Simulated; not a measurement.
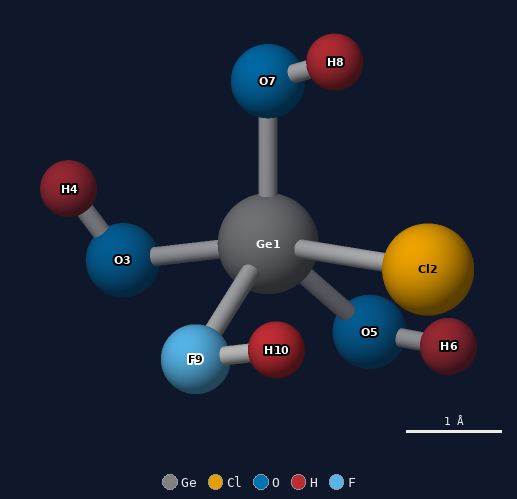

**Figure 1.** The input geometry (ball-and-stick view, seen at a tilt; atoms are numbered from 1 in the order of the input). Sticks mark near contacts. Bond lengths as drawn: Cl–Ge 2.52 Å, F–Ge 2.10 Å, F–H 1.00 Å, Ge–O 1.74 to 1.75 Å and H–O 0.96 to 0.97 Å.

**Run report: GeH4ClO3F, molecular dynamics (part 1 of 4)**

GeH4ClO3F, computed with RKS PBE0-D4/def2-SVP.

It belongs to a series of runs on one base structure; here: dynamics from the highest image of the converged band. Figures and captions count atoms from 1; the log counts them from 0 in places.

**The input**
```yaml
crystal:
  periodic: [false, false, false]
  atoms:
    - { symbol: Ge, position_ang: [0.094364, 0.063788, -0.21296] }
    - { symbol: Cl, position_ang: [-1.154568, 0.490817, 1.938034] }
    - { symbol: O, position_ang: [1.465961, 0.013448, -1.289609] }
    - { symbol: H, position_ang: [1.895411, -0.849432, -1.245087] }
    - { symbol: O, position_ang: [-0.91587, 1.266791, -0.959294] }
    - { symbol: H, position_ang: [-1.602379, 1.534065, -0.332388] }
    - { symbol: O, position_ang: [-0.188821, -1.641038, 0.068972] }
    - { symbol: H, position_ang: [-0.799109, -1.758087, 0.810142] }
    - { symbol: F, position_ang: [1.339071, 0.973102, 1.208815] }
    - { symbol: H, position_ang: [0.588239, 0.99515, 1.862078] }
basis:
  gaussian: { orbitals: def2-SVP }
hamiltonian:
  xc: pbe0
  dispersion: d4
md:
  timestep: 0.5
  n_steps: 200
  ensemble: nve
  temperature: 100.0
  initial_velocities: maxwell_boltzmann
  seed: 3129
```

Run on 4 threads of Arm Neoverse V1, 24 GiB of memory available, shared host.

Run as:
```bash
dft run input.yaml --threads 4 --pin off --max-ram 5120MiB --backend cpu --events-out ev --progress --plain --runs-dir out
```

**Log**
```
Engine: dft, aarch64-unknown-linux-gnu
Functional definition: PBE0
  parameter a = 0.25
  parameter kappa = 0.804
  parameter beta = 0.06672455060314922
  exchange = (1 - a)*pbe_x(kappa = kappa, mu = beta*pi^2/3) + a*exact_x
  correlation = pbe_c(beta = beta)
1288 factors; integrals over basis functions are off by at most 3.2e-4 eV
mean field evaluation 1: about -77917.2966 eV, gradient 8.1e1 eV
mean field evaluation 2: about -77897.9139 eV, gradient 1.3e2 eV
mean field evaluation 4: about -77928.2922 eV, gradient 4.8e0 eV
mean field evaluation 8: about -77928.3488 eV, gradient 3.0e-1 eV
mean field evaluation 16: about -77928.3490 eV, gradient 9.5e-5 eV
mean field -77928.34898513 eV, -2863.8140034713 hartree, gradient 9.9e-6 eV, S^2 0.000000; 0 other end points of the search recorded, 0 dependent functions left out
the calculation of the forces begins
reference -77928.34900812 eV, -2863.8140043163 hartree; 43, 43 occupied and 83, 83 virtual orbitals, 1288 factors
md step     0: t =     0.00 fs  T =   100.0 K  F+E_penalty+E_count = -77928.55289894 eV  E_kin = 0.103408 eV  conserved = -77928.44949094 eV  (29 SCF iters)
these checks for a lower state are left out or cut short: starts, cluster_reference, orbital_swaps, neighbouring_geometries, increment
1288 factors; integrals over basis functions are off by at most 3.1e-4 eV
mean field -77928.34696085 eV, -2863.8139290806 hartree, gradient 1.1e-5 eV, S^2 0.000000; 0 other end points of the search recorded, 0 dependent functions left out
the calculation of the forces begins
reference -77928.34698385 eV, -2863.8139299256 hartree; 43, 43 occupied and 83, 83 virtual orbitals, 1288 factors
md step     1: t =     0.50 fs  T =    98.1 K  F+E_penalty+E_count = -77928.55087482 eV  E_kin = 0.101408 eV  conserved = -77928.44946662 eV  (32 SCF iters)
[... from here on the SCF iterations and repeated set-up lines of each step are left out, up to the last step ...]
md step     2: t =     1.00 fs  T =    92.3 K  F+E_penalty+E_count = -77928.54474725 eV  E_kin = 0.095402 eV  conserved = -77928.44934555 eV  (32 SCF iters)
md step     3: t =     1.50 fs  T =    84.4 K  F+E_penalty+E_count = -77928.53647908 eV  E_kin = 0.087307 eV  conserved = -77928.44917245 eV  (31 SCF iters)
md step     4: t =     2.00 fs  T =    77.1 K  F+E_penalty+E_count = -77928.52879998 eV  E_kin = 0.079777 eV  conserved = -77928.44902345 eV  (32 SCF iters)
md step     5: t =     2.50 fs  T =    72.6 K  F+E_penalty+E_count = -77928.52403417 eV  E_kin = 0.075067 eV  conserved = -77928.44896734 eV  (25 SCF iters)
md step     6: t =     3.00 fs  T =    71.6 K  F+E_penalty+E_count = -77928.52305452 eV  E_kin = 0.074028 eV  conserved = -77928.44902664 eV  (25 SCF iters)
md step     7: t =     3.50 fs  T =    73.3 K  F+E_penalty+E_count = -77928.52494825 eV  E_kin = 0.075784 eV  conserved = -77928.44916463 eV  (26 SCF iters)
md step     8: t =     4.00 fs  T =    75.7 K  F+E_penalty+E_count = -77928.52757787 eV  E_kin = 0.078269 eV  conserved = -77928.44930916 eV  (31 SCF iters)
md step     9: t =     4.50 fs  T =    76.7 K  F+E_penalty+E_count = -77928.52868011 eV  E_kin = 0.079285 eV  conserved = -77928.44939480 eV  (31 SCF iters)
md step    10: t =     5.00 fs  T =    74.9 K  F+E_penalty+E_count = -77928.52687215 eV  E_kin = 0.077478 eV  conserved = -77928.44939384 eV  (31 SCF iters)
md step    11: t =     5.50 fs  T =    70.4 K  F+E_penalty+E_count = -77928.52208980 eV  E_kin = 0.072767 eV  conserved = -77928.44932262 eV  (31 SCF iters)
md step    12: t =     6.00 fs  T =    64.0 K  F+E_penalty+E_count = -77928.51536548 eV  E_kin = 0.066143 eV  conserved = -77928.44922271 eV  (31 SCF iters)
md step    13: t =     6.50 fs  T =    57.1 K  F+E_penalty+E_count = -77928.50819851 eV  E_kin = 0.059061 eV  conserved = -77928.44913755 eV  (31 SCF iters)
md step    14: t =     7.00 fs  T =    51.0 K  F+E_penalty+E_count = -77928.50188088 eV  E_kin = 0.052786 eV  conserved = -77928.44909469 eV  (26 SCF iters)
md step    15: t =     7.50 fs  T =    46.4 K  F+E_penalty+E_count = -77928.49707029 eV  E_kin = 0.047974 eV  conserved = -77928.44909672 eV  (26 SCF iters)
md step    16: t =     8.00 fs  T =    43.2 K  F+E_penalty+E_count = -77928.49374601 eV  E_kin = 0.044622 eV  conserved = -77928.44912418 eV  (26 SCF iters)
md step    17: t =     8.50 fs  T =    41.0 K  F+E_penalty+E_count = -77928.49150587 eV  E_kin = 0.042358 eV  conserved = -77928.44914742 eV  (26 SCF iters)
md step    18: t =     9.00 fs  T =    39.5 K  F+E_penalty+E_count = -77928.49001823 eV  E_kin = 0.040874 eV  conserved = -77928.44914377 eV  (26 SCF iters)
md step    19: t =     9.50 fs  T =    38.9 K  F+E_penalty+E_count = -77928.48935933 eV  E_kin = 0.040246 eV  conserved = -77928.44911373 eV  (26 SCF iters)
md step    20: t =    10.00 fs  T =    39.6 K  F+E_penalty+E_count = -77928.48999485 eV  E_kin = 0.040910 eV  conserved = -77928.44908498 eV  (30 SCF iters)
md step    21: t =    10.50 fs  T =    41.8 K  F+E_penalty+E_count = -77928.49235506 eV  E_kin = 0.043258 eV  conserved = -77928.44909665 eV  (25 SCF iters)
md step    22: t =    11.00 fs  T =    45.5 K  F+E_penalty+E_count = -77928.49625055 eV  E_kin = 0.047081 eV  conserved = -77928.44916930 eV  (26 SCF iters)
md step    23: t =    11.50 fs  T =    49.6 K  F+E_penalty+E_count = -77928.50057755 eV  E_kin = 0.051295 eV  conserved = -77928.44928206 eV  (32 SCF iters)
md step    24: t =    12.00 fs  T =    52.5 K  F+E_penalty+E_count = -77928.50364443 eV  E_kin = 0.054266 eV  conserved = -77928.44937827 eV  (31 SCF iters)
md step    25: t =    12.50 fs  T =    52.8 K  F+E_penalty+E_count = -77928.50402911 eV  E_kin = 0.054630 eV  conserved = -77928.44939882 eV  (31 SCF iters)
md step    26: t =    13.00 fs  T =    50.4 K  F+E_penalty+E_count = -77928.50146670 eV  E_kin = 0.052146 eV  conserved = -77928.44932053 eV  (32 SCF iters)
md step    27: t =    13.50 fs  T =    46.4 K  F+E_penalty+E_count = -77928.49719467 eV  E_kin = 0.048022 eV  conserved = -77928.44917315 eV  (26 SCF iters)
md step    28: t =    14.00 fs  T =    43.0 K  F+E_penalty+E_count = -77928.49349782 eV  E_kin = 0.044473 eV  conserved = -77928.44902481 eV  (26 SCF iters)
md step    29: t =    14.50 fs  T =    42.3 K  F+E_penalty+E_count = -77928.49267028 eV  E_kin = 0.043725 eV  conserved = -77928.44894553 eV  (26 SCF iters)
md step    30: t =    15.00 fs  T =    45.4 K  F+E_penalty+E_count = -77928.49594306 eV  E_kin = 0.046972 eV  conserved = -77928.44897117 eV  (25 SCF iters)
md step    31: t =    15.50 fs  T =    52.1 K  F+E_penalty+E_count = -77928.50292100 eV  E_kin = 0.053832 eV  conserved = -77928.44908929 eV  (26 SCF iters)
md step    32: t =    16.00 fs  T =    60.4 K  F+E_penalty+E_count = -77928.51175599 eV  E_kin = 0.062505 eV  conserved = -77928.44925065 eV  (32 SCF iters)
md step    33: t =    16.50 fs  T =    68.2 K  F+E_penalty+E_count = -77928.51989814 eV  E_kin = 0.070504 eV  conserved = -77928.44939395 eV  (31 SCF iters)
md step    34: t =    17.00 fs  T =    73.1 K  F+E_penalty+E_count = -77928.52505482 eV  E_kin = 0.075586 eV  conserved = -77928.44946861 eV  (31 SCF iters)
md step    35: t =    17.50 fs  T =    74.0 K  F+E_penalty+E_count = -77928.52599791 eV  E_kin = 0.076548 eV  conserved = -77928.44944980 eV  (31 SCF iters)
md step    36: t =    18.00 fs  T =    71.2 K  F+E_penalty+E_count = -77928.52296655 eV  E_kin = 0.073620 eV  conserved = -77928.44934622 eV  (31 SCF iters)
md step    37: t =    18.50 fs  T =    66.1 K  F+E_penalty+E_count = -77928.51752832 eV  E_kin = 0.068327 eV  conserved = -77928.44920106 eV  (32 SCF iters)
md step    38: t =    19.00 fs  T =    60.8 K  F+E_penalty+E_count = -77928.51190725 eV  E_kin = 0.062831 eV  conserved = -77928.44907601 eV  (31 SCF iters)
md step    39: t =    19.50 fs  T =    57.1 K  F+E_penalty+E_count = -77928.50802896 eV  E_kin = 0.059007 eV  conserved = -77928.44902195 eV  (25 SCF iters)
md step    40: t =    20.00 fs  T =    55.8 K  F+E_penalty+E_count = -77928.50673776 eV  E_kin = 0.057687 eV  conserved = -77928.44905083 eV  (25 SCF iters)
md step    41: t =    20.50 fs  T =    56.5 K  F+E_penalty+E_count = -77928.50760391 eV  E_kin = 0.058473 eV  conserved = -77928.44913133 eV  (30 SCF iters)
md step    42: t =    21.00 fs  T =    58.2 K  F+E_penalty+E_count = -77928.50938800 eV  E_kin = 0.060175 eV  conserved = -77928.44921270 eV  (25 SCF iters)
md step    43: t =    21.50 fs  T =    59.5 K  F+E_penalty+E_count = -77928.51081533 eV  E_kin = 0.061559 eV  conserved = -77928.44925619 eV  (25 SCF iters)
md step    44: t =    22.00 fs  T =    59.9 K  F+E_penalty+E_count = -77928.51117857 eV  E_kin = 0.061925 eV  conserved = -77928.44925380 eV  (32 SCF iters)
md step    45: t =    22.50 fs  T =    59.2 K  F+E_penalty+E_count = -77928.51048047 eV  E_kin = 0.061256 eV  conserved = -77928.44922485 eV  (31 SCF iters)
md step    46: t =    23.00 fs  T =    58.0 K  F+E_penalty+E_count = -77928.50915391 eV  E_kin = 0.059955 eV  conserved = -77928.44919913 eV  (32 SCF iters)
md step    47: t =    23.50 fs  T =    56.5 K  F+E_penalty+E_count = -77928.50760850 eV  E_kin = 0.058410 eV  conserved = -77928.44919886 eV  (32 SCF iters)
md step    48: t =    24.00 fs  T =    54.8 K  F+E_penalty+E_count = -77928.50588294 eV  E_kin = 0.056655 eV  conserved = -77928.44922761 eV  (31 SCF iters)
md step    49: t =    24.50 fs  T =    52.5 K  F+E_penalty+E_count = -77928.50358251 eV  E_kin = 0.054314 eV  conserved = -77928.44926879 eV  (32 SCF iters)
md step    50: t =    25.00 fs  T =    49.2 K  F+E_penalty+E_count = -77928.50012884 eV  E_kin = 0.050835 eV  conserved = -77928.44929344 eV  (31 SCF iters)
md step    51: t =    25.50 fs  T =    44.4 K  F+E_penalty+E_count = -77928.49520086 eV  E_kin = 0.045926 eV  conserved = -77928.44927517 eV  (31 SCF iters)
md step    52: t =    26.00 fs  T =    38.6 K  F+E_penalty+E_count = -77928.48913855 eV  E_kin = 0.039933 eV  conserved = -77928.44920541 eV  (26 SCF iters)
md step    53: t =    26.50 fs  T =    32.8 K  F+E_penalty+E_count = -77928.48306591 eV  E_kin = 0.033962 eV  conserved = -77928.44910362 eV  (26 SCF iters)
md step    54: t =    27.00 fs  T =    28.6 K  F+E_penalty+E_count = -77928.47858391 eV  E_kin = 0.029571 eV  conserved = -77928.44901339 eV  (26 SCF iters)
md step    55: t =    27.50 fs  T =    27.2 K  F+E_penalty+E_count = -77928.47709483 eV  E_kin = 0.028112 eV  conserved = -77928.44898322 eV  (26 SCF iters)
md step    56: t =    28.00 fs  T =    29.0 K  F+E_penalty+E_count = -77928.47905699 eV  E_kin = 0.030018 eV  conserved = -77928.44903880 eV  (26 SCF iters)
md step    57: t =    28.50 fs  T =    33.3 K  F+E_penalty+E_count = -77928.48359280 eV  E_kin = 0.034429 eV  conserved = -77928.44916377 eV  (26 SCF iters)
md step    58: t =    29.00 fs  T =    38.1 K  F+E_penalty+E_count = -77928.48874019 eV  E_kin = 0.039436 eV  conserved = -77928.44930452 eV  (32 SCF iters)
md step    59: t =    29.50 fs  T =    41.5 K  F+E_penalty+E_count = -77928.49227401 eV  E_kin = 0.042875 eV  conserved = -77928.44939883 eV  (32 SCF iters)
md step    60: t =    30.00 fs  T =    41.8 K  F+E_penalty+E_count = -77928.49266994 eV  E_kin = 0.043262 eV  conserved = -77928.44940796 eV  (32 SCF iters)
md step    61: t =    30.50 fs  T =    39.1 K  F+E_penalty+E_count = -77928.48971771 eV  E_kin = 0.040385 eV  conserved = -77928.44933296 eV  (31 SCF iters)
md step    62: t =    31.00 fs  T =    34.2 K  F+E_penalty+E_count = -77928.48452825 eV  E_kin = 0.035320 eV  conserved = -77928.44920809 eV  (31 SCF iters)
md step    63: t =    31.50 fs  T =    28.9 K  F+E_penalty+E_count = -77928.47901652 eV  E_kin = 0.029935 eV  conserved = -77928.44908174 eV  (26 SCF iters)
md step    64: t =    32.00 fs  T =    25.3 K  F+E_penalty+E_count = -77928.47514603 eV  E_kin = 0.026149 eV  conserved = -77928.44899706 eV  (26 SCF iters)
md step    65: t =    32.50 fs  T =    24.4 K  F+E_penalty+E_count = -77928.47424487 eV  E_kin = 0.025267 eV  conserved = -77928.44897836 eV  (26 SCF iters)
md step    66: t =    33.00 fs  T =    26.7 K  F+E_penalty+E_count = -77928.47661249 eV  E_kin = 0.027586 eV  conserved = -77928.44902602 eV  (26 SCF iters)
md step    67: t =    33.50 fs  T =    31.3 K  F+E_penalty+E_count = -77928.48150941 eV  E_kin = 0.032391 eV  conserved = -77928.44911817 eV  (25 SCF iters)
md step    68: t =    34.00 fs  T =    37.0 K  F+E_penalty+E_count = -77928.48750305 eV  E_kin = 0.038284 eV  conserved = -77928.44921893 eV  (26 SCF iters)
md step    69: t =    34.50 fs  T =    42.3 K  F+E_penalty+E_count = -77928.49303516 eV  E_kin = 0.043743 eV  conserved = -77928.44929209 eV  (31 SCF iters)
md step    70: t =    35.00 fs  T =    46.1 K  F+E_penalty+E_count = -77928.49698994 eV  E_kin = 0.047673 eV  conserved = -77928.44931686 eV  (31 SCF iters)
md step    71: t =    35.50 fs  T =    48.1 K  F+E_penalty+E_count = -77928.49901483 eV  E_kin = 0.049716 eV  conserved = -77928.44929842 eV  (31 SCF iters)
md step    72: t =    36.00 fs  T =    48.5 K  F+E_penalty+E_count = -77928.49943973 eV  E_kin = 0.050176 eV  conserved = -77928.44926326 eV  (31 SCF iters)
md step    73: t =    36.50 fs  T =    48.0 K  F+E_penalty+E_count = -77928.49887030 eV  E_kin = 0.049631 eV  conserved = -77928.44923918 eV  (31 SCF iters)
md step    74: t =    37.00 fs  T =    46.9 K  F+E_penalty+E_count = -77928.49776390 eV  E_kin = 0.048531 eV  conserved = -77928.44923252 eV  (32 SCF iters)
md step    75: t =    37.50 fs  T =    45.5 K  F+E_penalty+E_count = -77928.49631423 eV  E_kin = 0.047088 eV  conserved = -77928.44922649 eV  (32 SCF iters)
md step    76: t =    38.00 fs  T =    44.0 K  F+E_penalty+E_count = -77928.49467857 eV  E_kin = 0.045476 eV  conserved = -77928.44920216 eV  (31 SCF iters)
md step    77: t =    38.50 fs  T =    42.6 K  F+E_penalty+E_count = -77928.49324916 eV  E_kin = 0.044088 eV  conserved = -77928.44916091 eV  (26 SCF iters)
md step    78: t =    39.00 fs  T =    42.1 K  F+E_penalty+E_count = -77928.49264314 eV  E_kin = 0.043518 eV  conserved = -77928.44912478 eV  (25 SCF iters)
md step    79: t =    39.50 fs  T =    42.8 K  F+E_penalty+E_count = -77928.49339319 eV  E_kin = 0.044277 eV  conserved = -77928.44911668 eV  (25 SCF iters)
md step    80: t =    40.00 fs  T =    44.9 K  F+E_penalty+E_count = -77928.49561103 eV  E_kin = 0.046468 eV  conserved = -77928.44914291 eV  (25 SCF iters)
md step    81: t =    40.50 fs  T =    48.0 K  F+E_penalty+E_count = -77928.49887687 eV  E_kin = 0.049683 eV  conserved = -77928.44919348 eV  (31 SCF iters)
md step    82: t =    41.00 fs  T =    51.4 K  F+E_penalty+E_count = -77928.50237192 eV  E_kin = 0.053119 eV  conserved = -77928.44925271 eV  (31 SCF iters)
md step    83: t =    41.50 fs  T =    54.0 K  F+E_penalty+E_count = -77928.50511331 eV  E_kin = 0.055806 eV  conserved = -77928.44930686 eV  (31 SCF iters)
md step    84: t =    42.00 fs  T =    55.0 K  F+E_penalty+E_count = -77928.50618495 eV  E_kin = 0.056842 eV  conserved = -77928.44934309 eV  (31 SCF iters)
md step    85: t =    42.50 fs  T =    53.8 K  F+E_penalty+E_count = -77928.50496650 eV  E_kin = 0.055620 eV  conserved = -77928.44934638 eV  (31 SCF iters)
md step    86: t =    43.00 fs  T =    50.4 K  F+E_penalty+E_count = -77928.50138757 eV  E_kin = 0.052085 eV  conserved = -77928.44930270 eV  (31 SCF iters)
md step    87: t =    43.50 fs  T =    45.4 K  F+E_penalty+E_count = -77928.49614537 eV  E_kin = 0.046936 eV  conserved = -77928.44920967 eV  (32 SCF iters)
md step    88: t =    44.00 fs  T =    40.3 K  F+E_penalty+E_count = -77928.49071688 eV  E_kin = 0.041628 eV  conserved = -77928.44908909 eV  (25 SCF iters)
md step    89: t =    44.50 fs  T =    36.8 K  F+E_penalty+E_count = -77928.48699498 eV  E_kin = 0.038008 eV  conserved = -77928.44898689 eV  (26 SCF iters)
md step    90: t =    45.00 fs  T =    36.4 K  F+E_penalty+E_count = -77928.48656648 eV  E_kin = 0.037613 eV  conserved = -77928.44895349 eV  (26 SCF iters)
md step    91: t =    45.50 fs  T =    39.6 K  F+E_penalty+E_count = -77928.48993839 eV  E_kin = 0.040925 eV  conserved = -77928.44901366 eV  (25 SCF iters)
md step    92: t =    46.00 fs  T =    45.5 K  F+E_penalty+E_count = -77928.49616751 eV  E_kin = 0.047020 eV  conserved = -77928.44914767 eV  (26 SCF iters)
md step    93: t =    46.50 fs  T =    52.1 K  F+E_penalty+E_count = -77928.50316752 eV  E_kin = 0.053867 eV  conserved = -77928.44930072 eV  (25 SCF iters)
md step    94: t =    47.00 fs  T =    57.2 K  F+E_penalty+E_count = -77928.50855461 eV  E_kin = 0.059142 eV  conserved = -77928.44941252 eV  (32 SCF iters)
md step    95: t =    47.50 fs  T =    59.1 K  F+E_penalty+E_count = -77928.51058721 eV  E_kin = 0.061143 eV  conserved = -77928.44944455 eV  (31 SCF iters)
md step    96: t =    48.00 fs  T =    57.4 K  F+E_penalty+E_count = -77928.50877546 eV  E_kin = 0.059384 eV  conserved = -77928.44939117 eV  (31 SCF iters)
md step    97: t =    48.50 fs  T =    52.9 K  F+E_penalty+E_count = -77928.50397788 eV  E_kin = 0.054703 eV  conserved = -77928.44927530 eV  (32 SCF iters)
md step    98: t =    49.00 fs  T =    47.3 K  F+E_penalty+E_count = -77928.49803576 eV  E_kin = 0.048897 eV  conserved = -77928.44913885 eV  (32 SCF iters)
md step    99: t =    49.50 fs  T =    42.6 K  F+E_penalty+E_count = -77928.49310187 eV  E_kin = 0.044071 eV  conserved = -77928.44903121 eV  (25 SCF iters)
md step   100: t =    50.00 fs  T =    40.5 K  F+E_penalty+E_count = -77928.49086064 eV  E_kin = 0.041867 eV  conserved = -77928.44899398 eV  (25 SCF iters)
md step   101: t =    50.50 fs  T =    41.4 K  F+E_penalty+E_count = -77928.49188902 eV  E_kin = 0.042846 eV  conserved = -77928.44904292 eV  (24 SCF iters)
md step   102: t =    51.00 fs  T =    44.8 K  F+E_penalty+E_count = -77928.49543494 eV  E_kin = 0.046281 eV  conserved = -77928.44915438 eV  (24 SCF iters)
md step   103: t =    51.50 fs  T =    48.8 K  F+E_penalty+E_count = -77928.49978579 eV  E_kin = 0.050512 eV  conserved = -77928.44927400 eV  (32 SCF iters)
md step   104: t =    52.00 fs  T =    52.0 K  F+E_penalty+E_count = -77928.50310145 eV  E_kin = 0.053757 eV  conserved = -77928.44934397 eV  (32 SCF iters)
md step   105: t =    52.50 fs  T =    53.1 K  F+E_penalty+E_count = -77928.50428771 eV  E_kin = 0.054951 eV  conserved = -77928.44933660 eV  (31 SCF iters)
```

The PBE0-D4/def2-SVP dynamics run behind this (10 atoms in its input) needed 8.3 min on 4 threads of Arm Neoverse V1. The machine was shared, and the program was a development build.
